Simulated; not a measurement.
**ReP3: a trial structure relaxed**

The task: take a trial cell of ReP3 to zero force and stress.

Method: DFT PBE, scalar-relativistic, plane waves, PAW.

1 further run of the same task is left out (it didn't finish).

## (1) Starting point

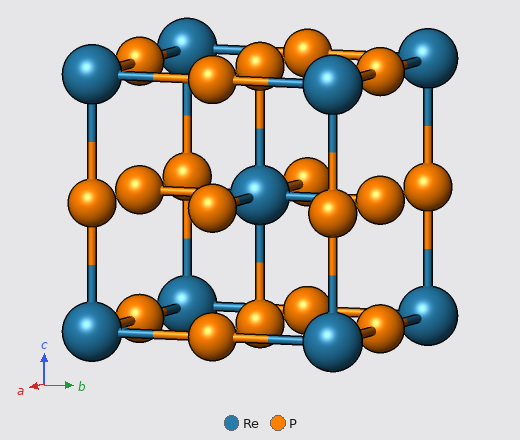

Start, viewed slightly off an axis; rhenium blue, phosphorus orange. Atoms on the faces are drawn again on the opposite ones. The cell drawn here is the conventional one.

Coordinates:

```cif
data_structure
_symmetry_space_group_name_H-M 'Im-3m'
_symmetry_Int_Tables_number 229
_cell_length_a 5.2247
_cell_length_b 5.2247
_cell_length_c 5.2247
_cell_angle_alpha 90.000
_cell_angle_beta 90.000
_cell_angle_gamma 90.000
_cell_volume 142.62
loop_
_atom_site_label
_atom_site_type_symbol
_atom_site_symmetry_multiplicity
_atom_site_Wyckoff_symbol
_atom_site_fract_x
_atom_site_fract_y
_atom_site_fract_z
_atom_site_occupancy
Re1 Re 2 a 0.00000 0.00000 0.00000 1
P1 P 6 b 0.50000 0.00000 0.00000 1
```

A structure generator made this guess: random cell by space group and Wyckoff sites (Im-3m, No. 229). Lengths come from tabulated atomic sizes and are only a guess.

## (2) A first look at the guess

Contents of input.yaml:

```yaml
crystal:
  lattice:
    - [-2.61236163, 2.61236163, 2.61236163]
    - [2.61236163, -2.61236163, 2.61236163]
    - [2.61236163, 2.61236163, -2.61236163]
  atoms:
    - { symbol: Re, position: [0.0, 0.0, 0.0] }
    - { symbol: P, position: [0.0, 0.5, 0.5] }
    - { symbol: P, position: [0.5, 0.0, 0.5] }
    - { symbol: P, position: [0.5, 0.5, 0.0] }
basis:
  ecutwfc: 420
kpoints:
  mp_grid: { grid: [6, 6, 6] }
hamiltonian:
  xc: pbe
scf:
  occupations: { method: gaussian, width: 0.1 }
  lower_state_search: "off"
output:
  forces: true
  stress: true
  eigenvalues: true
```

Command:

```bash
$ dft run input.yaml --threads 1 --pin off --max-ram 2048MiB --backend cpu --events-out ev --progress --plain --runs-dir out
```

The log of the run, shortened:

```text
Warning: RAYON_NUM_THREADS=1 ignored (pool sized by the plan → 1); use --threads N
[...]
Pseudopotentials: kind: paw
Pseudopotential: Re, paw, valence charge 15, recommended cutoff 420 eV (normal), Re.paw
Pseudopotential: P, paw, valence charge 5, recommended cutoff 420 eV (normal), P.paw
Functional definition: PBE
[...]
Crystal: 4 atoms, lattice volume = 71.312 Å³
Basis set: ecut = 420 eV, 1433 PW (Γ), exchange–correlation on 64×64×64 points (8 copies of the dense FFT grid, shifted against one another)
Bands: 19, of which v1, the nominal top of the filled ones, is band 15 counted from 1 (14 counted from 0)
Symmetry: 48 space group operations
Space group: Im-3m (ITA 229), of the structure as read, at distance tolerance 4.1e-5 Å
k-points: 16 of 216
[...]
SCF iter   1: F=—  HF=-13132.925867 eV  |F-HF|=—  |Δ(HF+E_count)|=         —  Δρ=1.00e-2  dr2=1.78e-1  ethr=1.77e-3  ⟨swp⟩=6.1  Hψ=1613  notcnv=0
[...]
SCF iter   6: F=-13132.907889 eV  HF=-13132.907889 eV  |F-HF|=3.21e-8  |Δ(HF+E_count)|=   1.50e-7  Δρ=5.56e-6  dr2=4.25e-8  ethr=3.33e-10  ⟨swp⟩=5.9  Hψ=1542  notcnv=0
[...]
SCF converged after 6 iterations
Free energy (F): -13132.907889 eV
[...]
E sigma→0 (E₀):  -13132.896453 eV
Entropy (-TS):   -0.022874 eV (-5.718 meV/atom)
Fermi energy:    10.604477 eV
[...]
--- Forces (eV/Å), atoms counted from 1 ---
  atom   1  Re    -0.00000000     0.00000000     0.00000000
  atom   2  P     -0.00000000    -0.00000000    -0.00000000
  atom   3  P      0.00000000     0.00000000     0.00000000
  atom   4  P      0.00000000    -0.00000000     0.00000000
[...]
--- Stress (GPa, compression-positive) ---
      -20.349406       0.000000      -0.000000
        0.000000     -20.349406      -0.000000
        0.000000      -0.000000     -20.349406
  P = ⅓ Tr σ = -20.3494 GPa (-203.494 kbar)
--- Band table (eV; the first three rows and the last of 16) ---
  k-point 0: bands = ["-69.2631", "-31.1202", "-31.1202", "-31.1202", "-3.0416", "2.6242", "2.6242", "6.4617", "6.4617", "6.4617", "8.8397", "8.8397", "8.8397", "9.0747", "9.0747", "9.0747", "10.9211", "10.9211", "12.4048"]
[...]
```

It took 1.6 s on 1 thread of Arm Neoverse V2, shared host; peak memory 0.31 GiB.

From the probe: pressure -20.3 GPa, largest force 0.00 eV/Å, gap on this mesh none (metal). A cheap, loose relaxation comes first.

## (3) Rough relaxation on the coarse mesh

input.yaml, as its differences from that of step 2:

```diff
@@ -23 +23,6 @@
   eigenvalues: true
+relax:
+  adjacent_minimum: "off"
+  f_tol: 0.04
+  max_steps: 70
+  cell: { stress_tol: 0.4 }
```

Command:

```bash
$ dft run input.yaml --threads 1 --pin off --max-ram 2048MiB --backend cpu --events-out ev --progress --plain --runs-dir out
```

The log of the run:

```text
Warning: RAYON_NUM_THREADS=1 ignored (pool sized by the plan → 1); use --threads N
Engine: dft, aarch64-unknown-linux-gnu
Pseudopotentials: kind: paw
Pseudopotential: Re, paw, valence charge 15, recommended cutoff 420 eV (normal), Re.paw
Pseudopotential: P, paw, valence charge 5, recommended cutoff 420 eV (normal), P.paw
Functional definition: PBE
  parameter kappa = 0.804
  parameter beta = 0.06672455060314922
  exchange = pbe_x(kappa = kappa, mu = beta*pi^2/3)
  correlation = pbe_c(beta = beta)
Crystal: 4 atoms, lattice volume = 71.312 Å³
Basis set: ecut = 420 eV, 1433 PW (Γ), exchange–correlation on 64×64×64 points (8 copies of the dense FFT grid, shifted against one another)
Bands: 19, of which v1, the nominal top of the filled ones, is band 15 counted from 1 (14 counted from 0)
Symmetry: 48 space group operations
Space group: Im-3m (ITA 229), of the structure as read, at distance tolerance 4.1e-5 Å
k-points: 16 of 216
Non-local potential: Re, projectors of the file, l = 0: 3, l = 1: 2, l = 2: 2, l = 3: 1
Non-local potential: P, projectors of the file, l = 0: 2, l = 1: 2, l = 2: 2
PAW form: soft (Blöchl's): semilocal exchange-correlation on the pseudo side does not see the compensation charge
PAW one-centre angular grid: Re, 590 points (default); XC on 64 Gauss nodes
PAW one-centre angular grid: P, 110 points (default); XC on 64 Gauss nodes
Initial density: superposition of atomic densities (neutral atoms: chi_scale 0, normalization atom), corrected by the library's trained network
Initial wavefunctions: pseudopotential atomic-orbital guess
Functional: x = pbe(κ = 0.804, μ = 0.2195149727645171), c = pbe(β = 0.06672455060314922)
SCF iter   1: F=—  HF=-13132.925867 eV  |F-HF|=—  |Δ(HF+E_count)|=         —  Δρ=1.00e-2  dr2=1.78e-1  ethr=1.77e-3  ⟨swp⟩=6.1  Hψ=1613  notcnv=0
preconditioner: auto → none  [insulator: Δε(μ)=0.130 eV  Ē_g=6.376 eV  σ=0.100 eV  W_gap=0.51  n_scr=12 (ndim 8)  ℏωp=20.6 eV  f_vac=0.000  D(μ)=3.16/eV (n_scr^D=18)  ε∞_Penn≈11.5]
SCF iter   2: F=—  HF=-13132.909054 eV  |F-HF|=—  |Δ(HF+E_count)|=   1.68e-2  Δρ=3.13e-3  dr2=1.63e-2  ethr=5.93e-4  ⟨swp⟩=1.2  Hψ=435  notcnv=0
SCF iter   3: F=—  HF=-13132.907851 eV  |F-HF|=—  |Δ(HF+E_count)|=   1.20e-3  Δρ=4.38e-4  dr2=9.78e-5  ethr=5.43e-5  ⟨swp⟩=1.9  Hψ=342  notcnv=0
SCF iter   4: F=—  HF=-13132.907893 eV  |F-HF|=—  |Δ(HF+E_count)|=   4.23e-5  Δρ=1.69e-4  dr2=4.74e-5  ethr=3.26e-7  ⟨swp⟩=2.9  Hψ=619  notcnv=0
SCF iter   5: F=—  HF=-13132.907890 eV  |F-HF|=—  |Δ(HF+E_count)|=   3.60e-6  Δρ=3.90e-5  dr2=2.61e-6  ethr=1.58e-7  ⟨swp⟩=1.1  Hψ=306  notcnv=0
SCF iter   6: F=-13132.907889 eV  HF=-13132.907889 eV  |F-HF|=3.21e-8  |Δ(HF+E_count)|=   1.50e-7  Δρ=5.56e-6  dr2=4.25e-8  ethr=3.33e-10  ⟨swp⟩=5.9  Hψ=1542  notcnv=0
SCF 1 converged in 6 iterations: F = -13132.907889 eV  dr2 = 4.25e-8
relax step   1: F+E_penalty+E_count = -13132.90788935 eV  Δ(F+E_penalty+E_count) = +0.000e0 eV  max|allowed force component| = 3.849e-30 eV/Å  Δτ_max = 0.0000 Å  P = -20.349 GPa  Ω = 71.312 Å³  (6 SCF iters, dr2 threshold 1.00e-7 eV, accepted)
Crystal: 4 atoms, lattice volume = 61.382 Å³
Basis set: ecut = 420 eV, 1205 PW (Γ), exchange–correlation on 64×64×64 points (8 copies of the dense FFT grid, shifted against one another)
Initial density: handed on by an earlier stage of this run
Initial wavefunctions: those handed on with the density
iter 1 solved again at ethr=5.19e-4 eV; its pass at ethr=3.10e-3 eV (dr2=1.56e-1 eV) is discarded
SCF iter   1: F=—  HF=-13133.803369 eV  |F-HF|=—  |Δ(HF+E_count)|=         —  Δρ=1.03e-2  dr2=1.55e-1  ethr=5.19e-4  ⟨swp⟩=1.0  Hψ=2085  notcnv=0
preconditioner: auto → Kerker (q_TF=auto, 2.421 Å⁻¹)  [metal: Δε(μ)=0.067 eV  Ē_g=7.165 eV  σ=0.100 eV  W_gap=0.36  n_scr=12 (ndim 8)  ℏωp=22.2 eV  f_vac=0.000  D(μ)=3.29/eV (n_scr^D=42)]
SCF iter   2: F=—  HF=-13133.788771 eV  |F-HF|=—  |Δ(HF+E_count)|=   1.46e-2  Δρ=6.03e-3  dr2=5.21e-2  ethr=5.17e-4  ⟨swp⟩=1.0  Hψ=304  notcnv=0
SCF iter   3: F=—  HF=-13133.781040 eV  |F-HF|=—  |Δ(HF+E_count)|=   7.73e-3  Δρ=7.00e-4  dr2=2.42e-4  ethr=1.74e-4  ⟨swp⟩=1.6  Hψ=342  notcnv=0
SCF iter   4: F=—  HF=-13133.781151 eV  |F-HF|=—  |Δ(HF+E_count)|=   1.11e-4  Δρ=1.48e-4  dr2=1.10e-5  ethr=8.08e-7  ⟨swp⟩=2.1  Hψ=476  notcnv=0
SCF iter   5: F=—  HF=-13133.781155 eV  |F-HF|=—  |Δ(HF+E_count)|=   3.56e-6  Δρ=2.93e-5  dr2=5.79e-7  ethr=3.66e-8  ⟨swp⟩=2.2  Hψ=449  notcnv=0
SCF iter   6: F=-13133.781155 eV  HF=-13133.781155 eV  |F-HF|=3.67e-9  |Δ(HF+E_count)|=   2.57e-7  Δρ=6.42e-6  dr2=1.52e-8  ethr=1.33e-9  ⟨swp⟩=5.9  Hψ=1353  notcnv=0
SCF 2 converged in 6 iterations: F = -13133.781155 eV  dr2 = 1.52e-8
relax step   2: F+E_penalty+E_count = -13133.78115516 eV  Δ(F+E_penalty+E_count) = -8.733e-1 eV  max|allowed force component| = 2.640e-30 eV/Å  Δτ_max = 0.0000 Å  P = -5.445 GPa  Ω = 61.382 Å³  energy of the carried Pulay correction = +2.832e-3 eV  (6 SCF iters, dr2 threshold 4.00e-7 eV, accepted)
Crystal: 4 atoms, lattice volume = 58.416 Å³
Basis set: ecut = 420 eV, 1157 PW (Γ), exchange–correlation on 64×64×64 points (8 copies of the dense FFT grid, shifted against one another)
iter 1 solved again at ethr=6.60e-5 eV; its pass at ethr=3.10e-3 eV (dr2=1.98e-2 eV) is discarded
SCF iter   1: F=—  HF=-13133.816364 eV  |F-HF|=—  |Δ(HF+E_count)|=         —  Δρ=3.82e-3  dr2=1.97e-2  ethr=6.60e-5  ⟨swp⟩=1.0  Hψ=1845  notcnv=0
preconditioner: auto → Kerker (q_TF=auto, 2.441 Å⁻¹)  [metal: Δε(μ)=0.100 eV  Ē_g=7.471 eV  σ=0.100 eV  W_gap=0.47  n_scr=12 (ndim 8)  ℏωp=22.8 eV  f_vac=0.000  D(μ)=2.76/eV (n_scr^D=18)]
SCF iter   2: F=—  HF=-13133.814435 eV  |F-HF|=—  |Δ(HF+E_count)|=   1.93e-3  Δρ=2.21e-3  dr2=6.47e-3  ethr=6.55e-5  ⟨swp⟩=1.0  Hψ=304  notcnv=0
SCF iter   3: F=—  HF=-13133.813446 eV  |F-HF|=—  |Δ(HF+E_count)|=   9.89e-4  Δρ=2.58e-4  dr2=3.26e-5  ethr=2.16e-5  ⟨swp⟩=1.8  Hψ=354  notcnv=0
SCF iter   4: F=—  HF=-13133.813458 eV  |F-HF|=—  |Δ(HF+E_count)|=   1.24e-5  Δρ=5.29e-5  dr2=1.34e-6  ethr=1.09e-7  ⟨swp⟩=2.3  Hψ=480  notcnv=0
iter 5 did not close the SCF: its close was put off for the readings that it lacked (scf_convergence_deferred on its scf_iter line)
SCF iter   5: F=-13133.813458 eV  HF=-13133.813458 eV  |F-HF|=1.63e-8  |Δ(HF+E_count)|=   4.10e-7  Δρ=8.97e-6  dr2=4.72e-8  ethr=4.46e-9  ⟨swp⟩=2.6  Hψ=481  notcnv=0
SCF iter   6: F=-13133.813458 eV  HF=-13133.813458 eV  |F-HF|=5.55e-10  |Δ(HF+E_count)|=   2.11e-8  Δρ=1.80e-6  dr2=9.49e-10  ethr=1.57e-10  ⟨swp⟩=2.6  Hψ=1074  notcnv=0
SCF 3 converged in 6 iterations: F = -13133.813458 eV  dr2 = 9.49e-10
relax step   3: F+E_penalty+E_count = -13133.81345836 eV  Δ(F+E_penalty+E_count) = -3.230e-2 eV  max|allowed force component| = 4.860e-30 eV/Å  Δτ_max = 0.0000 Å  P = +2.416 GPa  Ω = 58.416 Å³  energy of the carried Pulay correction = +3.763e-3 eV  (6 SCF iters, dr2 threshold 4.00e-7 eV, accepted)
Crystal: 4 atoms, lattice volume = 59.297 Å³
iter 1 solved again at ethr=6.87e-6 eV; its pass at ethr=3.10e-3 eV (dr2=2.06e-3 eV) is discarded
SCF iter   1: F=—  HF=-13133.819592 eV  |F-HF|=—  |Δ(HF+E_count)|=         —  Δρ=1.19e-3  dr2=1.96e-3  ethr=6.87e-6  ⟨swp⟩=1.3  Hψ=1809  notcnv=0
preconditioner: auto → Kerker (q_TF=auto, 2.435 Å⁻¹)  [metal: Δε(μ)=0.058 eV  Ē_g=7.393 eV  σ=0.100 eV  W_gap=0.29  n_scr=12 (ndim 8)  ℏωp=22.6 eV  f_vac=0.000  D(μ)=3.09/eV (n_scr^D=18)]
SCF iter   2: F=—  HF=-13133.819406 eV  |F-HF|=—  |Δ(HF+E_count)|=   1.87e-4  Δρ=6.87e-4  dr2=6.41e-4  ethr=6.52e-6  ⟨swp⟩=1.0  Hψ=304  notcnv=0
SCF iter   3: F=—  HF=-13133.819311 eV  |F-HF|=—  |Δ(HF+E_count)|=   9.50e-5  Δρ=8.27e-5  dr2=3.42e-6  ethr=2.14e-6  ⟨swp⟩=1.9  Hψ=355  notcnv=0
SCF iter   4: F=—  HF=-13133.819316 eV  |F-HF|=—  |Δ(HF+E_count)|=   4.99e-6  Δρ=1.67e-5  dr2=1.39e-7  ethr=1.14e-8  ⟨swp⟩=2.4  Hψ=480  notcnv=0
iter 5 did not close the SCF: its close was put off for the readings that it lacked (scf_convergence_deferred on its scf_iter line)
SCF iter   5: F=-13133.819316 eV  HF=-13133.819316 eV  |F-HF|=1.54e-9  |Δ(HF+E_count)|=   4.32e-8  Δρ=3.06e-6  dr2=5.91e-9  ethr=4.64e-10  ⟨swp⟩=2.6  Hψ=498  notcnv=0
SCF iter   6: F=-13133.819316 eV  HF=-13133.819316 eV  |F-HF|=6.37e-11  |Δ(HF+E_count)|=   2.63e-9  Δρ=6.03e-7  dr2=1.01e-10  ethr=1.97e-11  ⟨swp⟩=1.4  Hψ=903  notcnv=0
SCF 4 converged in 6 iterations: F = -13133.819316 eV  dr2 = 1.01e-10
relax step   4: F+E_penalty+E_count = -13133.81931562 eV  Δ(F+E_penalty+E_count) = -5.857e-3 eV  max|allowed force component| = 5.054e-30 eV/Å  Δτ_max = 0.0000 Å  P = -0.148 GPa  Ω = 59.297 Å³  energy of the carried Pulay correction = +3.482e-3 eV  (6 SCF iters, dr2 threshold 4.00e-7 eV, accepted)
Basis set: ecut = 420 eV, 1157 PW (Γ), exchange–correlation on 60×60×60 points (8 copies of the dense FFT grid, shifted against one another)
Initial wavefunctions: pseudopotential atomic-orbital guess (no wavefunctions were taken with the density)
iter 1 solved again at ethr=5.10e-8 eV; its pass at ethr=3.10e-3 eV (dr2=1.53e-5 eV) is discarded
SCF iter   1: F=—  HF=-13133.816736 eV  |F-HF|=—  |Δ(HF+E_count)|=         —  Δρ=3.60e-4  dr2=9.96e-6  ethr=5.10e-8  ⟨swp⟩=3.2  Hψ=2421  notcnv=0
preconditioner: auto → Kerker (q_TF=auto, 2.435 Å⁻¹)  [metal: Δε(μ)=0.068 eV  Ē_g=7.387 eV  σ=0.100 eV  W_gap=0.34  n_scr=12 (ndim 8)  ℏωp=22.6 eV  f_vac=0.000  D(μ)=3.07/eV (n_scr^D=18)]
SCF iter   2: F=—  HF=-13133.816736 eV  |F-HF|=—  |Δ(HF+E_count)|=   3.35e-7  Δρ=1.84e-4  dr2=2.49e-6  ethr=3.32e-8  ⟨swp⟩=1.9  Hψ=318  notcnv=0
SCF iter   3: F=—  HF=-13133.816735 eV  |F-HF|=—  |Δ(HF+E_count)|=   1.28e-6  Δρ=9.81e-6  dr2=4.54e-8  ethr=8.30e-9  ⟨swp⟩=2.8  Hψ=486  notcnv=0
iter 4 did not close the SCF: its close was put off for the readings that it lacked (scf_convergence_deferred on its scf_iter line)
SCF iter   4: F=-13133.816735 eV  HF=-13133.816735 eV  |F-HF|=7.93e-10  |Δ(HF+E_count)|=   3.66e-9  Δρ=1.37e-6  dr2=1.20e-9  ethr=1.51e-10  ⟨swp⟩=1.6  Hψ=380  notcnv=0
iter 5 did not close the SCF: its close was put off for the readings that it lacked (scf_convergence_deferred on its scf_iter line)
SCF iter   5: F=-13133.816735 eV  HF=-13133.816735 eV  |F-HF|=2.73e-11  |Δ(HF+E_count)|=  4.00e-11  Δρ=2.03e-7  dr2=3.89e-11  ethr=4.01e-12  ⟨swp⟩=2.4  Hψ=442  notcnv=0
SCF iter   6: F=-13133.816735 eV  HF=-13133.816735 eV  |F-HF|=7.28e-12  |Δ(HF+E_count)|=  7.28e-12  Δρ=3.11e-8  dr2=3.82e-13  ethr=1.00e-12  ⟨swp⟩=2.6  Hψ=967  notcnv=0
SCF 5 converged in 6 iterations: F = -13133.816735 eV  dr2 = 3.82e-13
relax step   5: F+E_penalty+E_count = -13133.81673474 eV  Δ(F+E_penalty+E_count) = +2.581e-3 eV  max|allowed force component| = 4.866e-30 eV/Å  Δτ_max = 0.0000 Å  P = -0.167 GPa  Ω = 59.297 Å³  stress off target by 1.67e-1 GPa  SCF on the basis re-selected at this cell (its energy is not comparable with the rows above)  (6 SCF iters)
basis re-selected at this cell: Δ(F+E_penalty+E_count) = +2.581e-3 eV, ΔP = -0.019 GPa vs the last step (what re-selecting the basis moved, of the pressure what is left beyond the Pulay correction that the steps carried, after the strain that the cell walked since its last selection, with what the two solves' SCF thresholds leave and, on support functions, any second-order correction that the steps lacked; it is no measure of the basis error at this ecutwfc). The dense FFT grid was sized anew with the basis: this SCF ran on 30×30×30 points, the steps before it on 32×32×32, so part of this shift can come from that change (see relax.cell in the input reference). This SCF's stress stands 1.67e-1 GPa from its target on what of the cell is left free (relax.cell.stress_tol is 4.00e-1 GPa) and its largest allowed force component is 4.87e-30 eV/Å (relax.f_tol is 4.00e-2 eV/Å): within both
SCF converged after 6 iterations
Free energy (F): -13133.816735 eV
Harris-Foulkes:  -13133.816735 eV  (|F-HF|=7.28e-12)
Internal energy: -13133.801379 eV  (E = F + TS)
E sigma→0 (E₀):  -13133.809057 eV
Entropy (-TS):   -0.015356 eV (-3.839 meV/atom)
Fermi energy:    13.705336 eV
--- Per-component energies (eV) ---
  E_band       = -115.279930
  E_kinetic    = 755.257993
  E_local      = -1406.548542  (includes V_loc(G=0)·N_el)
  E_nonlocal   = 150.962346
  E_hartree    = 519.519147
  E_xc         = -589.274692
  E_vxc        = -487.934886  (∫ρ·V_xc dr)
  E_paw        = -10367.256303  (= ΣΔE_a)
  E_vpaw       = -166.055069  (= ΣTr[D̂ρ^β])
  E_aug_tail   = -0.000068  (compensation charges beyond the density's cutoff)
  E_ewald      = -2196.461257
  E_smearing   = -0.015356  (= −TS)
  E_closure    = 0.000000  (closes the sum)
  Σ components = -13133.816735   (vs F -13133.816735, Δ=0.00e0)
--- Forces (eV/Å), atoms counted from 1 ---
  atom   1  Re    -0.00000000     0.00000000     0.00000000
  atom   2  P      0.00000000    -0.00000000     0.00000000
  atom   3  P      0.00000000     0.00000000    -0.00000000
  atom   4  P      0.00000000    -0.00000000     0.00000000
  max |Σ_I F_I| component: 2.11e-30 eV/Å
--- Stress (GPa, compression-positive) ---
       -0.166906      -0.000000       0.000000
       -0.000000      -0.166906      -0.000000
        0.000000       0.000000      -0.166906
  P = ⅓ Tr σ = -0.1669 GPa (-1.669 kbar)
--- Band table (eV; the first three rows and the last of 16) ---
  k-point 0: bands = ["-65.9283", "-27.8766", "-27.8766", "-27.8766", "-1.5235", "5.5697", "5.5697", "8.6611", "8.6611", "8.6611", "11.1206", "11.1206", "11.1206", "12.0195", "12.0195", "12.0195", "14.2467", "14.2467", "16.3435"]
  k-point 1: bands = ["-65.9283", "-27.8786", "-27.8773", "-27.8768", "-1.2006", "4.5867", "5.3992", "8.0996", "9.0223", "9.3856", "10.5766", "10.8013", "10.9411", "12.0491", "12.3577", "12.3888", "14.5592", "15.7566", "17.7774"]
  k-point 2: bands = ["-65.9282", "-27.8827", "-27.8785", "-27.8773", "-0.2811", "2.8944", "5.2038", "7.4191", "8.3236", "9.4827", "10.6899", "10.7844", "11.1493", "12.8890", "13.5938", "14.0667", "14.2421", "15.9730", "17.8998"]
  k-point 15: bands = ["-65.9281", "-27.8817", "-27.8817", "-27.8817", "1.4016", "1.4016", "6.2466", "6.5494", "6.5494", "6.5494", "12.6846", "12.6846", "12.6846", "13.7663", "13.7663", "13.7663", "14.1664", "14.1664", "19.1405"]
--- Relaxed structure (4 steps of the walk, 4 accepted, 1 SCFs on fresh bases) ---
  F+E_penalty+E_count = -13133.81673474 eV   max|allowed force component| = 4.866e-30 eV/Å   (the final SCF, on the basis selected at the relaxed cell)
  cell:  # Å, volume = 59.2970 Å³
    - [-2.4565421097249858, 2.4565421097249858, 2.4565421097249858]
    - [2.4565421097249858, -2.4565421097249858, 2.4565421097249858]
    - [2.4565421097249858, 2.4565421097249858, -2.4565421097249858]
  atoms:
    - { symbol: Re, position: [-1.0751374554391789e-35, 2.2078715602745332e-35, 1.747098365086259e-35] }
    - { symbol: P, position: [1.7848667945141817e-34, 0.5, 0.5] }
    - { symbol: P, position: [0.5, -3.852076010005153e-34, 0.5] }
    - { symbol: P, position: [0.5, 0.5, 5.121794532621043e-34] }
```

It took 6.3 s on 1 thread of Arm Neoverse V2, shared host; peak memory 0.33 GiB.

Step by step:

```csv
step,E - E(step 1) (eV/cell),largest force component (eV/Å),pressure (GPa),volume (Å³)
1,0.0000,0.0000,-20.35,71.31
2,-0.8733,0.0000,-5.45,61.38
3,-0.9056,0.0000,2.42,58.42
4,-0.9114,0.0000,-0.15,59.30
5,-0.9088,0.0000,-0.17,59.30
```

Step 1 is the start. Step 5 repeats the geometry before it on a plane-wave basis chosen anew for that cell, so its energy need not be comparable with the rows above.

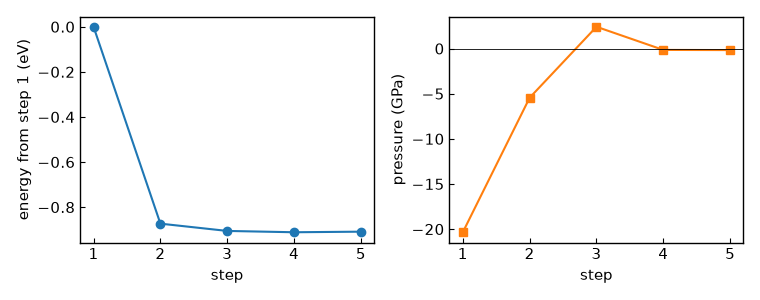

Energy and pressure along the relaxation.

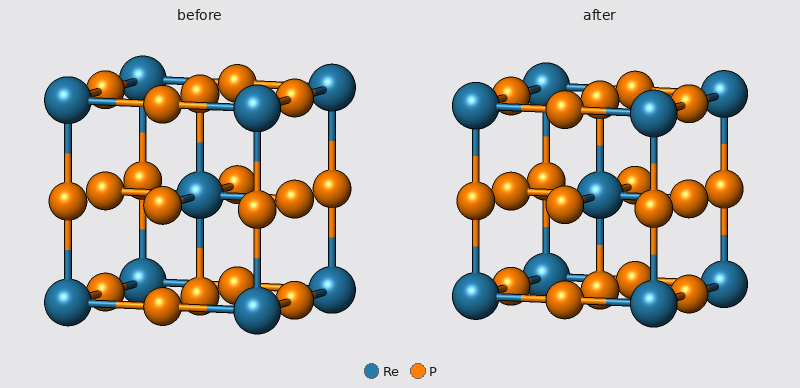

The structure before (left) and after (right) the relaxation, drawn at the same scale.

Lengths and angles in the start's conventional setting:

|  | before | after | change |
| --- | --- | --- | --- |
| a (Å) | 5.225 | 4.913 | -6.0 % |
| b (Å) | 5.225 | 4.913 | -6.0 % |
| c (Å) | 5.225 | 4.913 | -6.0 % |
| volume (Å³/atom) | 17.83 | 14.82 | -16.8 % |
| shortest distance (Å) | 2.612 | 2.457 | -6.0 % |
| space group (0.01 Å) | Im-3m | Im-3m | same |

The run keeps the 48 symmetry operations of the start, so it could not have lowered the symmetry.

(Continued in part 2 of 2.)
